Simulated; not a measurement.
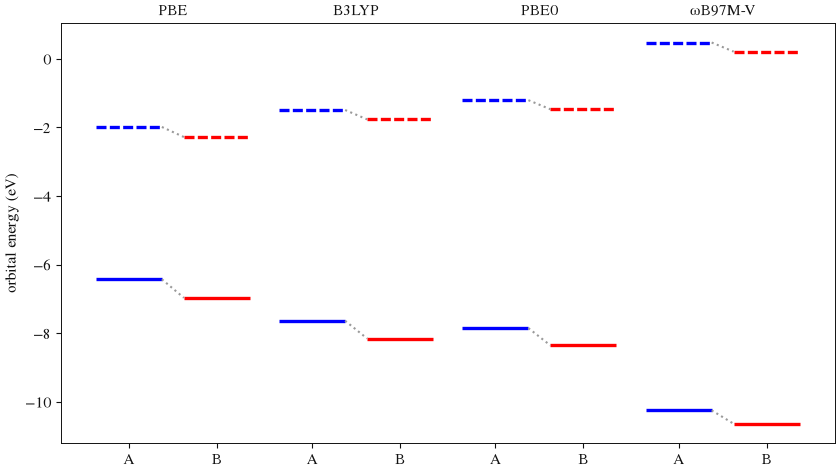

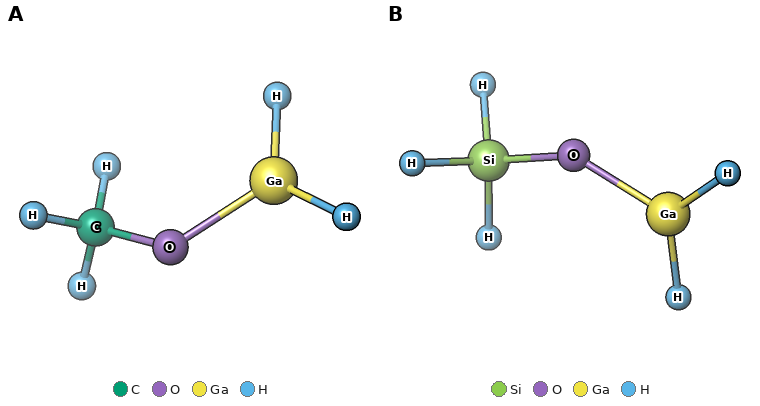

One change: A, CH₅GaO (SMILES C[O][GaH2]), becomes B, GaSiH₅O (SMILES [SiH3][O][GaH2]). CH₃ on O is replaced by SiH₃. HOMO (solid) and LUMO (dashed) computed in def2-TZVPP at PBE0-D4/def2-TZVP geometries, both minima by their frequencies, gas phase. Empty levels above zero depend strongly on the basis.

What does the change do to HOMO and LUMO?

Answer. PBE: the HOMO falls by 0.54 eV, the LUMO falls by 0.29 eV, and the separation goes from 4.44 to 4.69 eV. B3LYP: the HOMO falls by 0.52 eV, the LUMO falls by 0.27 eV, and the separation goes from 6.14 to 6.39 eV. PBE0: the HOMO falls by 0.51 eV, the LUMO falls by 0.26 eV, and the separation goes from 6.64 to 6.88 eV. ωB97M-V: the HOMO falls by 0.39 eV, the LUMO falls by 0.27 eV, and the separation goes from 10.72 to 10.85 eV.

Do the functionals agree on the effect?

Answer. They agree on the direction for both levels; the HOMO shift lies between −0.54 and −0.39 eV and the LUMO shift between −0.29 and −0.26 eV, while the separations themselves differ by up to 6.3 eV between functionals.
